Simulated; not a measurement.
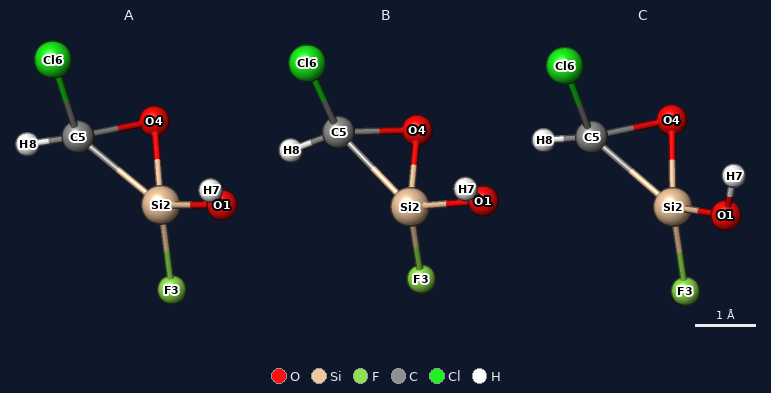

3 geometries from one relaxation of CH2ClFO2Si, in shuffled order. A ball-and-stick model, seen from a free direction.

The run was meant to prepare an end point of a later path (torsion) calculation, from a guessed geometry; whether the relaxed structure still is that end point isn't judged here.

Theory: RKS r2SCANh-D4/6-31G. Settings: no spin polarisation; force threshold 0.015 eV/Å; at most 40 steps.

Q: Put them in the order of the run, from the start to the converged end.

A: B, A, C. They are steps 0, 4, 14, at +1.445 eV, +0.058 eV relative to the last. Over 13 accepted moves (14 points after the start) the energy falls by 1.445 eV. Largest force component: 5.5 eV/Å at the start, 0.0063 eV/Å at the end. The line search rejected the trial step at point 3 of the run, counted from 0. The largest move after the best rigid fit is that of O1, 0.39 Å. By element the largest moves are O 0.39 Å, H 0.29 Å, F 0.24 Å, Si 0.15 Å, Cl 0.14 Å, C 0.10 Å. Near-neighbour distances that change, for instance: Si2–O4 1.596 → 1.753 Å, O4–C5 1.419 → 1.528 Å, Si2–F3 1.572 → 1.661 Å, C5–Cl6 1.757 → 1.845 Å. Bond angles that change, for instance: O1–Si2–O4 106.0° → 122.1°, Si2–O1–H7 113.3° → 127.3°, Si2–C5–H8 116.8° → 129.6°. Cost: 70 s on 1 thread of Intel(R) Xeon(R) Platinum 8488C (Sapphire Rapids), on a shared host, peak memory 0.23 GiB.
